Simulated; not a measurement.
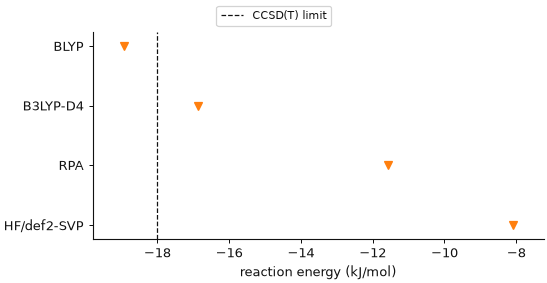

Electronic reaction energy of CH₈BNSi (BN(C)[SiH3]) + SbH₃S ([SH][SbH2]) → CH₅SSb (C[S][SbH2]) + BSiNH₆ (BN[SiH3]) (SMILES in brackets) at several levels (functionals in def2-TZVPP unless a basis is named), isolated molecules at PBE0-D4 triple-zeta geometries, minima by their frequencies, no zero-point or thermal terms. The line is frozen-core CCSD(T) at the basis limit (MP2 extrapolated from triple and quadruple zeta, plus CCSD(T) less MP2 in a smaller set). RPA holds a correlation term that converges slowly with the basis, so part of the distance to the limit is basis error. No dispersion term is added to BLYP. The distance of HF/def2-SVP to the limit includes basis error. Core potentials past Kr.

### What range do the values span, the line included?

From −18.9 kJ/mol (BLYP) to −8.1 kJ/mol (HF/def2-SVP).

### What do zero-point energy and temperature add?

Zero-point change 3.9 kJ/mol; at 298.15 K and 1 bar the CCSD(T) limit plus thermal terms gives an enthalpy of reaction of −13.2 and a free energy of −18.4 kJ/mol (harmonic PBE0-D4 modes, ideal gas).

Caveats: outer-core shells are correlated without core-valence functions, which makes the correlated values less sure; spin-orbit coupling is left out, and with Sb it can shift these values.
